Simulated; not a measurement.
**CH₃BSSi: density, localisation and related maps**

```json
{"atom": "B", "x (Å)": "-1.5967", "y (Å)": "0.1276", "z (Å)": "-0.5948"}
{"atom": "C", "x (Å)": "-0.3080", "y (Å)": "-0.3219", "z (Å)": "-0.7492"}
{"atom": "Si", "x (Å)": "0.5278", "y (Å)": "-0.0261", "z (Å)": "0.8366"}
{"atom": "S", "x (Å)": "2.3730", "y (Å)": "-0.4306", "z (Å)": "1.3023"}
{"atom": "H", "x (Å)": "-2.6650", "y (Å)": "0.5438", "z (Å)": "-0.3416"}
{"atom": "H", "x (Å)": "-0.4475", "y (Å)": "0.5992", "z (Å)": "1.7720"}
{"atom": "H", "x (Å)": "0.2475", "y (Å)": "-0.7745", "z (Å)": "-1.5586"}
```

Geometry: PBE0-D4/def2-TZVP.

Method: RKS PBE0-D4/def2-TZVPP.

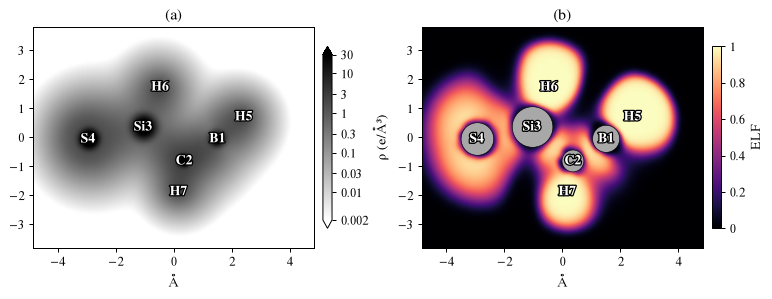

Figure 1. (a) total electron density; (b) electron localisation function on the molecular plane. Grey discs cover the atomic cores in the ELF map.

**What does the map show?**

- Atoms in the plane: B, C, Si, S and H.
- C–B (1.37 Å): ρ is about 1.9 e/Å³ halfway; the ELF peaks at about 0.95 between the atoms: localised, covalent bonding.
- C–Si (1.82 Å): ρ at the midpoint is about 0.97 e/Å³; the ELF peaks at about 0.90 between the atoms; a shared electron pair.
- Si–S (1.95 Å): ρ at the midpoint is about 1.1 e/Å³; the ELF peaks at about 0.85 between the atoms: a covalent bond.
- C–H (1.08 Å): ρ at the midpoint is about 2 e/Å³; the ELF climbs to about 1 towards the hydrogen, as it does in any bond to H; an ordinary covalent bond to hydrogen.
- B–H (1.17 Å): ρ at the midpoint is about 1.4 e/Å³; the ELF climbs to about 1 towards the hydrogen: an ordinary covalent bond to hydrogen.
- The ELF also peaks beside S4, away from the bonds: lone-pair regions.

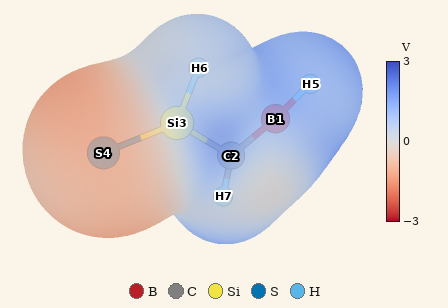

Figure 2. The electrostatic potential painted on the density surface at 0.002 e/bohr³, seen at a tilt; red is negative and blue positive.

**Describe the electrostatic potential map.**

The most negative region (about −1.2 V) lies over S4, the most positive (about +2.2 V) over B1.

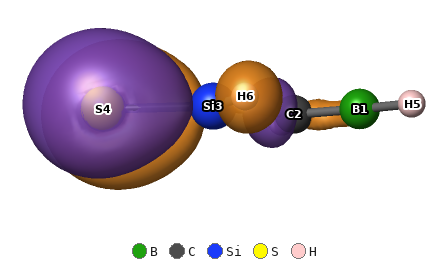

Figure 3. The HOMO at ±0.1 Å⁻³ᐟ² (orange and purple are the two phases), seen from one side.

**What is the character of this orbital?**

By Hirshfeld shares it lies mainly on S4 (about 80 %); it is symmetric in the molecular plane (an in-plane orbital: σ, lone-pair or in-plane π type); largely a lone pair of S4. Its energy is −6.82 eV.

Time and hardware: the PBE0-D4/def2-TZVPP run behind this (7 atoms in its input) took 3.2 s of wall time on 2 threads of Arm Neoverse V1. Launch command: `dft run in.yaml --threads 2 --pin off --events-out ev --progress --plain --max-ram 4352MiB`. The host was shared, and the program was a development build.
